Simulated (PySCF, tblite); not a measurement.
# C5H11GeNSi2: geometry, infrared bands and NMR shifts

Aim: predict the infrared bands and NMR shifts of C5H11GeNSi2 (`CC#C[Si@]([SiH3])(C#N)[CH2][GeH3]`).

The runs use tblite 0.8.0 and PySCF 2.14.0, with density-fitted response routines of our own; the level of theory stands in each step. All values are computed, except where a source is named. Atoms are numbered from 0 throughout.

### Step 1. The molecule as given

20 atoms, charge 0, multiplicity 1; geometry from: force field or distance geometry start.

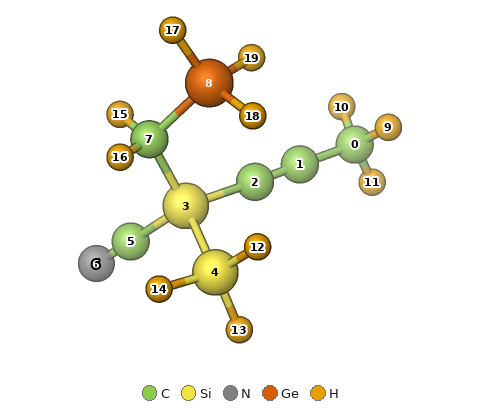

The starting geometry (carbon green, silicon yellow, nitrogen grey, germanium orange, hydrogen amber), atoms numbered; sticks join atoms by distance.

### Step 2. Optimising the geometry with GFN2-xTB

What the job is given:

```
{"job": {"kind": "relax", "xc": "GFN2-xTB", "basis": "xTB"}, "charge": 0, "multiplicity": 1}
C      3.175100     1.365100     1.188200
C      2.041500     0.584700     0.652900
C      1.144200    -0.079800     0.216100
Si    -0.235000    -1.051100    -0.490300
Si    -1.394000    -1.863300     1.221900
C      0.404700    -2.410200    -1.545400
N      0.824600    -3.256200    -2.212100
C     -1.370400     0.043100    -1.482900
Ge    -1.593500     1.787800    -0.684600
H      2.758800     2.109700     1.888100
H      3.705100     1.888100     0.345000
H      3.939900     0.695700     1.638400
H     -1.987700    -0.840600     2.086600
H     -0.621500    -2.850900     1.998700
H     -2.552100    -2.591700     0.634000
H     -0.965300     0.161900    -2.498300
H     -2.351900    -0.459600    -1.555700
H     -2.581600     2.589800    -1.600800
H     -2.138900     1.681400     0.760700
H     -0.207100     2.506700    -0.563500
```

The run is started by

```console
> OMP_NUM_THREADS=1 python probes_run.py task.json out
```

This one command runs all jobs of the session in turn.

Standard output:

```text
step      E/eV     max force
  0    -665.57035    2.022
  1    -665.61831    5.034
  2    -665.79645    1.307
  3    -665.78910    3.880
  4    -665.86629    0.501
  5    -665.89103    0.340
  6    -665.92346    0.725
  7    -665.93744    0.480
  8    -665.95141    0.228
  9    -665.95974    0.270
 10    -665.96873    0.328
 11    -665.97614    0.253
 12    -665.98186    0.228
 13    -665.98577    0.136
 14    -665.98891    0.141
 15    -665.99145    0.115
 16    -665.99338    0.113
 17    -665.99487    0.090
 18    -665.99637    0.172
 19    -665.99819    0.209
 20    -665.99994    0.165
 21    -666.00107    0.082
 22    -666.00175    0.066
 23    -666.00243    0.100
 24    -666.00336    0.122
 25    -666.00439    0.102
 26    -666.00526    0.068
 27    -666.00595    0.069
 28    -666.00669    0.100
 29    -666.00762    0.112
 30    -666.00863    0.086
 31    -666.00946    0.057
 32    -666.01009    0.071
 33    -666.01067    0.086
 34    -666.01129    0.081
 35    -666.01197    0.059
 36    -666.01269    0.057
 37    -666.01336    0.066
 38    -666.01383    0.061
 39    -666.01414    0.043
 40    -666.01439    0.034
 41    -666.01463    0.032
 42    -666.01482    0.033
 43    -666.01495    0.032
 44    -666.01508    0.031
 45    -666.01526    0.042
 46    -666.01548    0.045
 47    -666.01569    0.033
 48    -666.01581    0.023
 49    -666.01589    0.022
 50    -666.01598    0.027
 51    -666.01611    0.032
 52    -666.01624    0.027
 53    -666.01634    0.020
 54    -666.01642    0.023
 55    -666.01651    0.025
 56    -666.01662    0.029
 57    -666.01672    0.020
 58    -666.01680    0.020
 59    -666.01687    0.025
 60    -666.01699    0.036
 61    -666.01720    0.054
 62    -666.01756    0.061
 63    -666.01799    0.051
 64    -666.01833    0.042
 65    -666.01858    0.043
 66    -666.01884    0.057
 67    -666.01922    0.065
 68    -666.01972    0.074
 69    -666.02014    0.053
 70    -666.02036    0.030
 71    -666.02047    0.027
 72    -666.02057    0.029
 73    -666.02075    0.039
 74    -666.02096    0.047
 75    -666.02112    0.036
 76    -666.02121    0.018
 77    -666.02128    0.017
 78    -666.02136    0.027
 79    -666.02147    0.040
 80    -666.02160    0.045
 81    -666.02173    0.039
 82    -666.02186    0.038
 83    -666.02203    0.056
 84    -666.02227    0.070
 85    -666.02258    0.068
 86    -666.02282    0.038
 87    -666.02299    0.029
 88    -666.02323    0.057
 89    -666.02353    0.084
 90    -666.02386    0.084
 91    -666.02410    0.048
 92    -666.02428    0.030
 93    -666.02444    0.052
 94    -666.02466    0.074
 95    -666.02492    0.078
 96    -666.02518    0.045
 97    -666.02540    0.040
 98    -666.02560    0.041
 99    -666.02580    0.047
100    -666.02603    0.054
101    -666.02625    0.037
102    -666.02652    0.050
103    -666.02676    0.036
104    -666.02698    0.067
105    -666.02700    0.169
106    -666.02717    0.025
107    -666.02723    0.068
108    -666.02733    0.058
109    -666.02746    0.042
110    -666.02761    0.043
111    -666.02773    0.034
112    -666.02786    0.028
113    -666.02797    0.041
114    -666.02809    0.038
115    -666.02821    0.030
116    -666.02830    0.023
117    -666.02839    0.021
118    -666.02845    0.026
119    -666.02851    0.022
120    -666.02857    0.018
121    -666.02873    0.030
122    -666.02882    0.041
123    -666.02892    0.038
124    -666.02896    0.024
125    -666.02899    0.010
126    -666.02902    0.012
127    -666.02905    0.016
128    -666.02907    0.020
129    -666.02911    0.018
130    -666.02918    0.018
131    -666.02929    0.026
132    -666.02947    0.029
133    -666.02970    0.030
134    -666.02988    0.032
135    -666.03001    0.036
136    -666.03009    0.029
137    -666.03013    0.043
138    -666.03023    0.026
139    -666.03034    0.017
140    -666.03044    0.019
141    -666.03052    0.027
142    -666.03057    0.024
143    -666.03062    0.015
144    -666.03067    0.014
145    -666.03072    0.019
146    -666.03076    0.024
147    -666.03079    0.020
148    -666.03082    0.014
149    -666.03085    0.012
150    -666.03087    0.009
```

Relaxation path: (not every step is listed) (the energy doesn't fall at every step)

```
step  energy from step 0 (eV)  largest force (eV/Å)
   0                   0.0000                2.0223
   1                  -0.0480                5.0340
   2                  -0.2261                1.3069
   3                  -0.2188                3.8800
   4                  -0.2959                0.5012
   5                  -0.3207                0.3400
   6                  -0.3531                0.7250
   7                  -0.3671                0.4795
   8                  -0.3811                0.2277
  21                  -0.4307                0.0816
  34                  -0.4409                0.0807
  47                  -0.4453                0.0333
  60                  -0.4466                0.0365
  73                  -0.4504                0.0394
  86                  -0.4525                0.0381
  99                  -0.4555                0.0472
 112                  -0.4575                0.0277
 125                  -0.4586                0.0102
 138                  -0.4599                0.0257
 145                  -0.4604                0.0191
 146                  -0.4604                0.0237
 147                  -0.4604                0.0199
 148                  -0.4605                0.0140
 149                  -0.4605                0.0119
 150                  -0.4605                0.0091
```

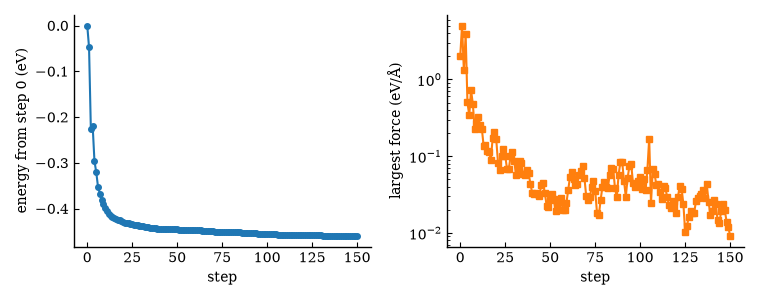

Energy and largest force along the relaxation.

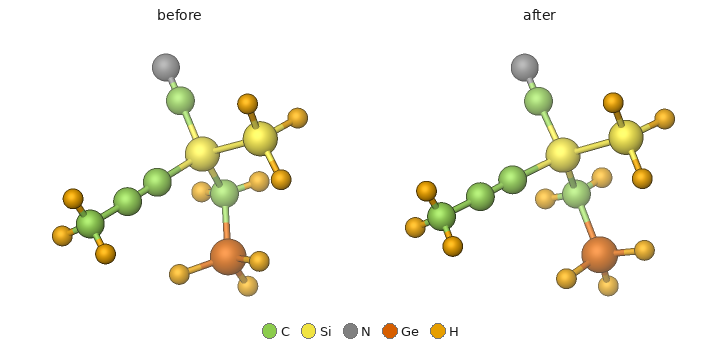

Before and after, at one scale.

Close pairs (by a distance rule), those that changed most:

```csv
bond,before (Å),after (Å),change (Å)
Si3–Si4,2.221,2.323,+0.102
Ge8–H19,1.566,1.496,-0.071
Ge8–H17,1.568,1.499,-0.069
Ge8–H18,1.548,1.498,-0.050
Si3–C7,1.863,1.913,+0.049
Si3–C5,1.836,1.880,+0.045
C0–H10,1.125,1.090,-0.035
C0–C1,1.477,1.443,-0.033
```

The next job starts from the end point, and lists it.

### Step 3. Harmonic vibrations with GFN2-xTB

What the job is given:

```
{"job": {"kind": "ir", "xc": "GFN2-xTB", "basis": "xTB"}, "charge": 0, "multiplicity": 1}
C      3.406562     1.264811     1.032139
C      2.239716     0.543040     0.583612
C      1.269545    -0.064030     0.201510
Si    -0.245198    -0.970366    -0.349089
Si    -1.541774    -1.875090     1.352954
C      0.466815    -2.330734    -1.434376
N      0.875643    -3.191720    -2.070868
C     -1.182677     0.160838    -1.573735
Ge    -1.945922     1.735108    -0.685722
H      3.118469     2.023025     1.760096
H      3.890666     1.751188     0.185660
H      4.112534     0.576603     1.496382
H     -1.987865    -0.824562     2.272789
H     -0.769922    -2.854607     2.117946
H     -2.734172    -2.546040     0.824673
H     -0.506277     0.491038    -2.362603
H     -1.984318    -0.398261    -2.058303
H     -2.632151     2.649206    -1.655971
H     -2.961244     1.339278     0.342242
H     -0.893578     2.531954     0.017628
```

Standard output:

```text
mode    cm-1     km/mol
  1     -30.1      0.00
  2      19.3      0.29
  3      30.4      0.25
  4      48.5      1.27
  5      53.5      2.15
  6      74.8      5.40
  7      76.4      4.48
  8     102.3      2.98
  9     132.8      2.65
 10     145.3      0.77
 11     200.0     23.99
 12     223.5     21.39
 13     304.8      4.52
 14     312.5      4.26
 15     318.7     13.14
 16     330.4     14.08
 17     382.5     15.57
 18     435.9     25.82
 19     439.3     17.93
 20     447.6     25.39
 21     490.5     26.37
 22     573.4     30.14
 23     605.9     29.33
 24     632.3     84.80
 25     700.1    278.65
 26     739.1    352.97
 27     775.0    374.98
 28     794.6     73.73
 29     799.3    341.94
 30     803.9    303.99
 31     866.0    105.05
 32     867.3    106.18
 33    1000.0      0.84
 34    1012.7      6.76
 35    1013.1      6.51
 36    1100.6     56.43
 37    1104.1      3.88
 38    1381.4      3.52
 39    1429.5      0.15
 40    1444.6      6.93
 41    1445.5      7.94
 42    1960.5    169.72
 43    2043.1    518.50
 44    2061.8    405.84
 45    2227.5    285.28
 46    2233.7    286.70
 47    2261.8    320.13
 48    2308.9    258.71
 49    2340.7     59.79
 50    2954.7     39.42
 51    2965.9     14.32
 52    3004.4     15.21
 53    3006.0     14.04
 54    3011.9     20.33
```

Which atoms move in the most intense modes:

| cm⁻¹ | km/mol | atoms |
| --- | --- | --- |
| 739 | 353.0 | C7 36 %, Si3 21 % |
| 775 | 375.0 | H12 25 %, H13 24 %, H14 24 % |
| 799 | 341.9 | H14 39 %, H12 34 % |
| 804 | 304.0 | H12 29 %, H13 28 %, H18 11 %, H19 11 % |
| 2043 | 518.5 | H17 51 %, H18 45 % |
| 2062 | 405.8 | H19 73 %, H18 20 % |
| 2234 | 286.7 | H12 96 % |
| 2262 | 320.1 | H13 96 % |

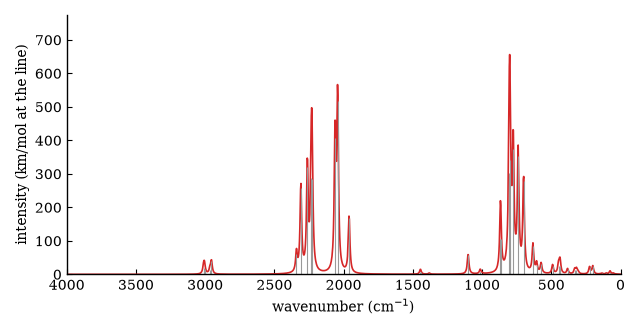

The infrared spectrum from these modes, unscaled. Lines are broadened to a width of 14 cm⁻¹ (Lorentzian).

### Step 4. NMR shieldings: PBE0/pcSseg-1

Settings changed since step 3:

```diff
@@ -1,2 +1,2 @@
-{"job": {"kind": "ir", "xc": "GFN2-xTB", "basis": "xTB"}, "charge": 0, "multiplicity": 1}
+{"job": {"kind": "nmr", "xc": "PBE0", "basis": "pcSseg-1"}, "charge": 0, "multiplicity": 1}
 C      3.406562     1.264811     1.032139
```

With the program's defaults for keys left out, this is: GIAO PBE0/pcSseg-1 NMR shielding, non-relativistic, gas phase.

Standard output:

```text
coarse grid: 78456 points
cycle   1  E = -2906.6392435122  dE =  5.246e-02  |g| = 9.893e-01  |ddm| = 4.425e+00
cycle   2  E = -2906.5310337710  dE =  1.082e-01  |g| = 1.167e+00  |ddm| = 1.435e+00
cycle   3  E = -2906.7203566063  dE = -1.893e-01  |g| = 3.886e-01  |ddm| = 9.303e-01
cycle   4  E = -2906.7511390660  dE = -3.078e-02  |g| = 9.350e-02  |ddm| = 2.517e-01
cycle   5  E = -2906.7524871743  dE = -1.348e-03  |g| = 3.585e-02  |ddm| = 8.190e-02
cycle   6  E = -2906.7528031845  dE = -3.160e-04  |g| = 9.796e-03  |ddm| = 3.286e-02
cycle   7  E = -2906.7528244262  dE = -2.124e-05  |g| = 2.935e-03  |ddm| = 9.087e-03
cycle   8  E = -2906.7528265268  dE = -2.101e-06  |g| = 7.078e-04  |ddm| = 3.254e-03
final grid: 163016 points
cycle   9  E = -2906.7528611607  dE =  7.668e-09  |g| = 9.083e-04  |ddm| = 3.301e-03
cycle  10  E = -2906.7528608654  dE =  2.953e-07  |g| = 1.435e-03  |ddm| = 2.117e-03
cycle  11  E = -2906.7528613351  dE = -4.697e-07  |g| = 3.323e-04  |ddm| = 1.255e-03
cycle  12  E = -2906.7528613602  dE = -2.515e-08  |g| = 3.627e-05  |ddm| = 2.444e-04
cycle  13  E = -2906.7528613606  dE = -3.461e-10  |g| = 8.604e-06  |ddm| = 4.318e-05
converged SCF energy = -2906.7528613606

GIAO shielding tensors (ppm)
atom      isotropic    diamagn.    paramagn.     s11        s22        s33       span
  0 C      180.813     252.808     -71.994    171.971    172.231    198.239     26.268
  1 C       67.964     275.855    -207.891    -26.425    -25.671    255.989    282.415
  2 C      106.273     262.647    -156.375     21.035     27.324    270.460    249.425
  3 Si     410.606     882.462    -471.856    379.292    399.635    452.891     73.599
  4 Si     462.653     880.368    -417.716    452.563    464.773    470.622     18.059
  5 C       61.016     263.679    -202.663    -55.951    -51.912    290.911    346.862
  6 N      -90.684     338.592    -429.276   -283.339   -272.537    283.824    567.162
  7 C      190.136     258.375     -68.239    181.928    191.738    196.742     14.814
  8 Ge    1573.119    2756.858   -1183.738   1514.539   1517.924   1686.894    172.355
  9 H       29.591      29.752      -0.161     24.390     28.207     36.176     11.786
 10 H       29.551      28.366       1.184     24.395     27.887     36.369     11.974
 11 H       29.516      26.944       2.572     24.275     27.704     36.568     12.293
 12 H       28.088      29.620      -1.532     24.292     27.325     32.648      8.356
 13 H       28.104      28.511      -0.408     24.535     25.832     33.944      9.409
 14 H       28.158      28.508      -0.350     24.689     26.054     33.731      9.042
 15 H       30.966      32.729      -1.763     25.538     28.769     38.590     13.053
 16 H       31.452      30.849       0.603     25.813     29.103     39.440     13.627
 17 H       27.968      29.048      -1.081     21.076     22.058     40.770     19.694
 18 H       28.238      30.354      -2.116     20.896     24.469     39.349     18.452
 19 H       28.032      31.136      -3.104     20.649     24.586     38.861     18.212
```

Run time: 2 min. Hardware: 1 thread of Arm Neoverse N1, shared host; peak memory 1.1 GiB.

The references, computed at this level on geometries of the same kind, shield at (ppm): 1H TMS 31.72, 13C TMS 186.9, 29Si TMS 349.2, 15N NH3 267.7, 73Ge GeMe4 1331. Their shielding less the atom's gives the shift. The references are single molecules in the gas phase, so shifts against H2O, NH3, PH3, H3PO4 or CFCl3 are not on the usual liquid scales and can be off by tens of ppm. Atoms listed in one row are averaged.

```
        atoms                                 environment  σ (ppm)  δ (ppm)
           C5                              nitrile carbon     61.0    125.9
           C1                               alkyne carbon     68.0    119.0
           C2                               alkyne carbon    106.3     80.7
           C0                   propargylic methyl carbon    180.8      6.1
           C7                 sp3 CH2 bonded to Ge and Si    190.1     -3.2
H17, H18, H19         hydrogen on a germanium bonded to C    28.08     3.64
H12, H13, H14          hydrogen on a silicon bonded to Si    28.12     3.60
 H9, H10, H11     hydrogen on a propargylic methyl carbon    29.55     2.16
          H15  hydrogen on an sp3 CH2 bonded to Ge and Si    30.97     0.75
          H16  hydrogen on an sp3 CH2 bonded to Ge and Si    31.45     0.26
          Si3                   silicon bonded to 3 C, Si    410.6    -61.4
          Si4                   silicon bonded to Si, 3 H    462.7   -113.5
           N6                            nitrile nitrogen    -90.7    358.4
          Ge8                  germanium bonded to C, 3 H     1573     -242
```

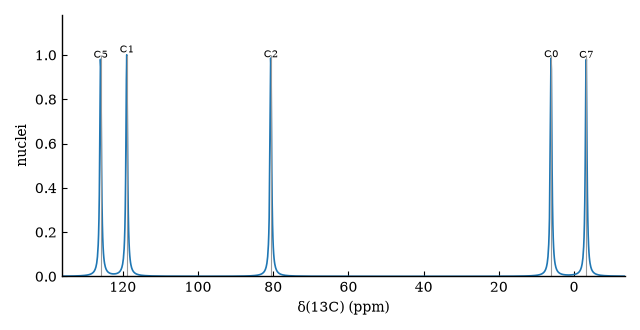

13C lines at the computed shifts, without couplings. Lines are broadened to a width of 0.52 ppm (Lorentzian).

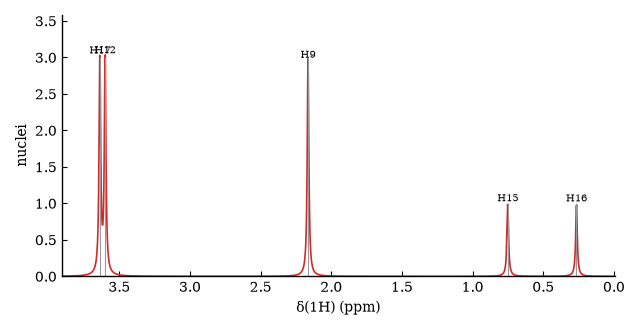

1H lines at the computed shifts, without couplings. Lines are broadened to a width of 0.01 ppm (Lorentzian).

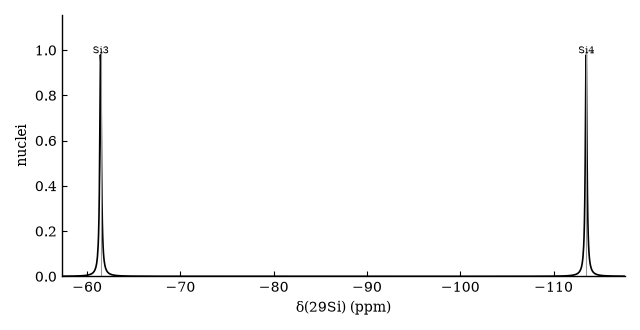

29Si lines at the computed shifts, without couplings. Lines are broadened to a width of 0.21 ppm (Lorentzian).

Charges from the same density, by scheme (e):

```csv
atoms,Mulliken,IAO,Hirshfeld,ESP fit
C0,-0.16,-0.44,-0.09,-0.57
C1,-0.18,0.03,-0.01,0.31
C2,-0.36,-0.38,-0.18,-0.51
Si3,0.71,0.77,0.34,0.41
Si4,0.29,0.30,0.23,0.18
C5,-0.19,-0.14,-0.04,0.21
N6,-0.22,-0.21,-0.21,-0.41
C7,-0.79,-0.77,-0.23,-0.50
Ge8,0.21,0.48,0.30,0.38
```

IAO charges:

C0 -0.44; C1 0.03; C2 -0.38; Si3 0.77; Si4 0.30; C5 -0.14; N6 -0.21; C7 -0.77; Ge8 0.48; H9 0.18; H10 0.18; H11 0.18; H12 -0.09; H13 -0.08; H14 -0.09; H15 0.17; H16 0.17; H17 -0.08; H18 -0.09; H19 -0.09

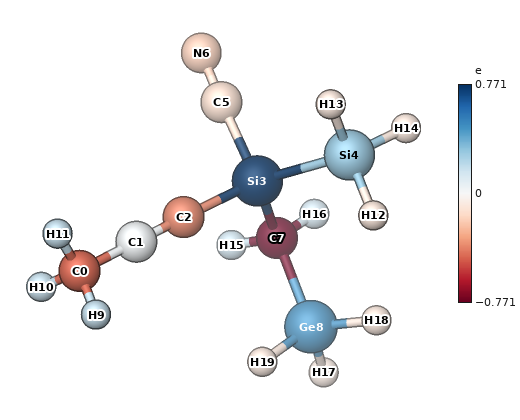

IAO charges, as colours on the atoms.

Mayer bond orders: C0–C1 1.19, C1–C2 2.58, C2–Si3 0.94, Si3–Si4 0.93, Si3–C5 0.78, C5–N6 2.93, Si3–C7 0.91, C7–Ge8 0.94.

### Step 5. Results

```
                                                              quantity                              value
                             strongest single infrared mode (GFN2-xTB)              2043 cm⁻¹, 518 km/mol
                                          zero-point energy (GFN2-xTB)                      80.1 kcal/mol
                                13C shifts against TMS (PBE0/pcSseg-1)  125.9, 119.0, 80.7, 6.1, -3.2 ppm
1H shifts against TMS (PBE0/pcSseg-1, means over atoms taken as alike)   3.64, 3.60, 2.16, 0.75, 0.26 ppm
                               29Si shifts against TMS (PBE0/pcSseg-1)                  -61.4, -113.5 ppm
                                15N shifts against NH3 (PBE0/pcSseg-1)                          358.4 ppm
                             73Ge shifts against GeMe4 (PBE0/pcSseg-1)                           -242 ppm
```

What this shows: The optimisation took 150 steps and gained 0.461 eV; among the close pairs (by a distance rule), Si3–Si4 changed most, from 2.221 to 2.323 Å. The lowest mode is imaginary (30i cm⁻¹), so the xTB geometry is not a minimum. The strongest single mode, at 2043 cm⁻¹, moves mainly H17 and H18. Unscaled tight-binding wavenumbers are off by several per cent, some by more. Its intensities can rank the bands wrongly. C5 (nitrile carbon) lies farthest downfield among carbon, at 125.9 ppm; this is the usual window of a C≡N carbon, which has no attached hydrogen. At PBE0/pcSseg-1: The largest span, 567 ppm, is at N6, where the paramagnetic term is -429 ppm. Spin-orbit coupling is left out, which matters for shieldings and couplings at and beside the heavy atoms.
